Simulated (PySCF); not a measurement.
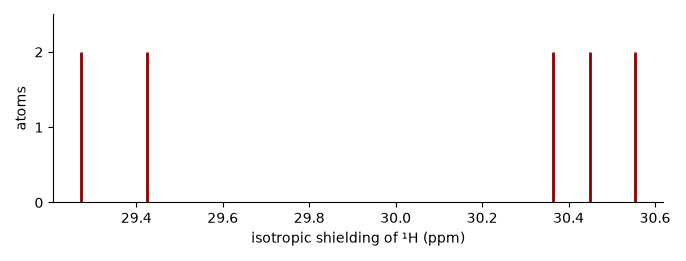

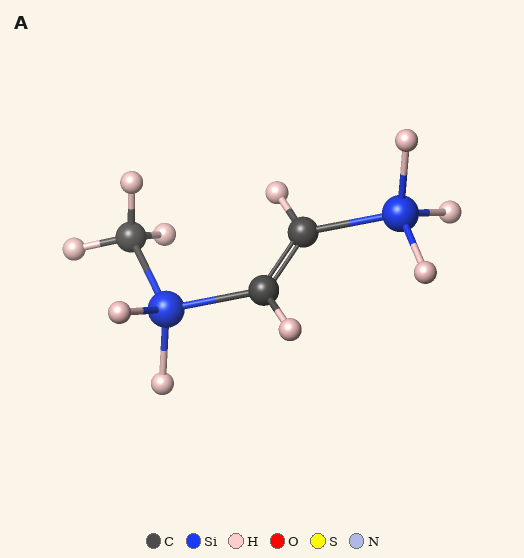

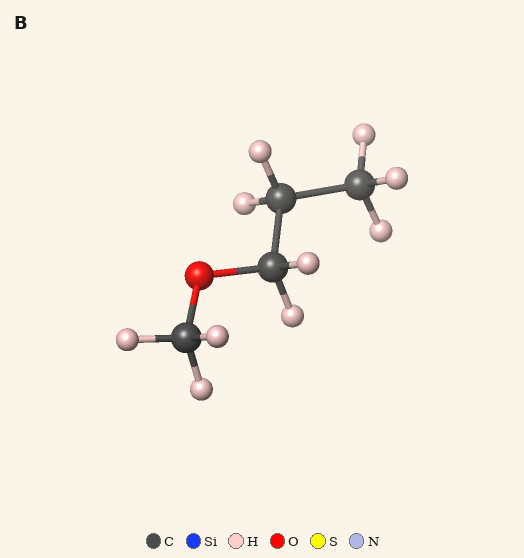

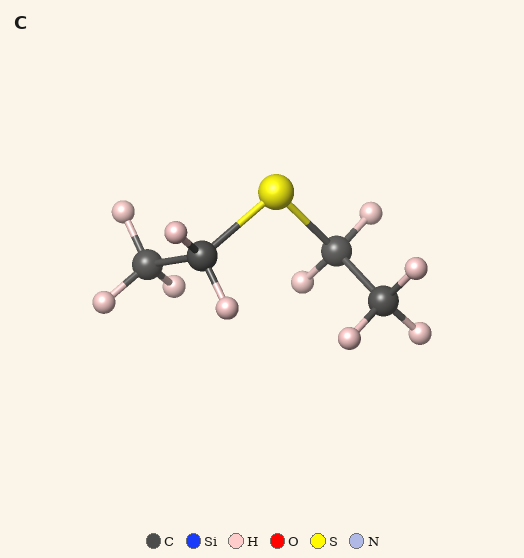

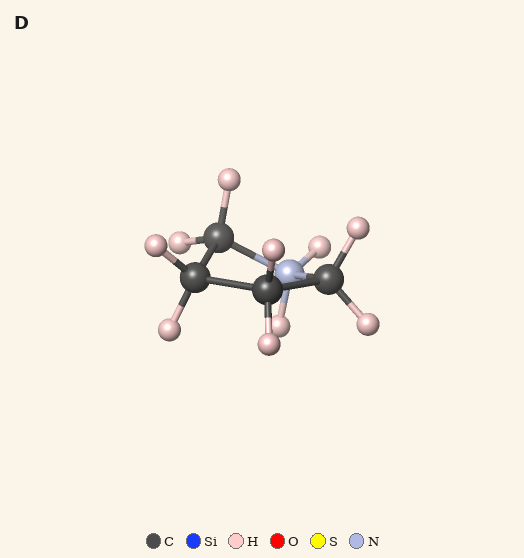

The sticks are computed shieldings of one of the molecules, for one fixed geometry (GFN2-xTB) with near-equal lines merged to their mean. Low shielding means a high chemical shift. Method: GIAO PBE0/pcSseg-1 NMR shielding, non-relativistic, gas phase (PySCF 2.14.0).

> Which molecule gives this pattern?

C, `CCSCC`. Its 10 H atoms give lines at 29.27 (2 atoms), 29.42 (2 atoms), 30.36 (2 atoms), 30.45 (2 atoms), 30.55 (2 atoms) ppm.

Time and hardware: 4 timed runs behind this (PBE0/pcSseg-1 NMR shielding; inputs of 15 atoms) took 11 to 13 s of wall time each, on one thread (processor not recorded).
